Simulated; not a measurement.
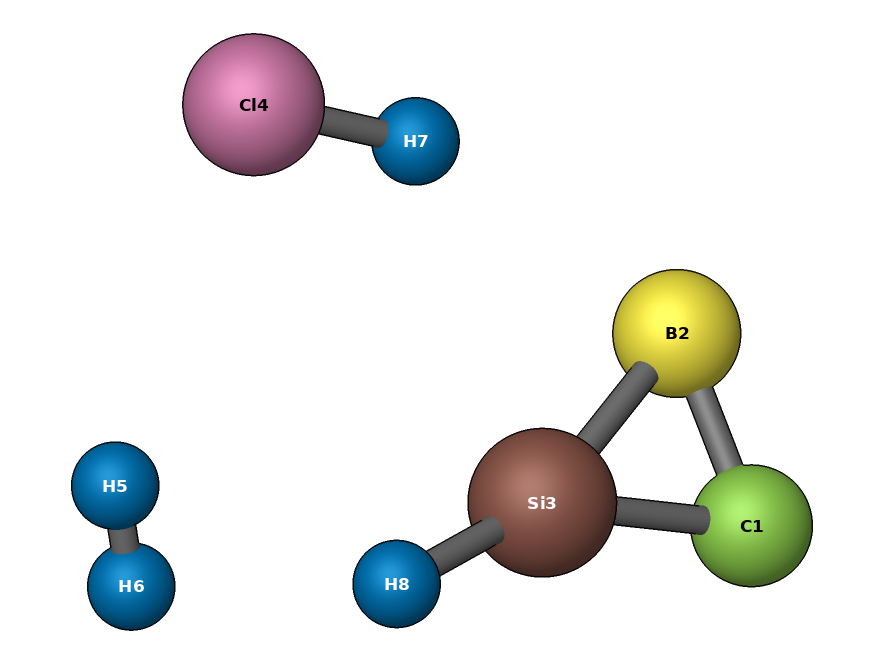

The questions are on Mulliken charges. The computed structure is the end point of a PBE0-D4/def2-TZVP optimisation. No frequency run is at hand to confirm it as a minimum. Level of theory: RKS PBE0-D4/def2-TZVP.

Give the Mulliken charges atom by atom.

```json
{"atom": "C1", "value (e)": "0.06"}
{"atom": "B2", "value (e)": "−0.28"}
{"atom": "Si3", "value (e)": "0.11"}
{"atom": "Cl4", "value (e)": "−0.28"}
{"atom": "H5", "value (e)": "0.02"}
{"atom": "H6", "value (e)": "0.00"}
{"atom": "H7", "value (e)": "0.28"}
{"atom": "H8", "value (e)": "0.08"}
```

Mulliken values depend strongly on the basis set and can even reverse the polarity of a bond.

The PBE0-D4/def2-TZVP run behind this (8 atoms in its input) took 6.8 min of wall time on 2 threads of Intel Xeon Platinum 8259CL. The host was shared with other jobs. The program was a development build.
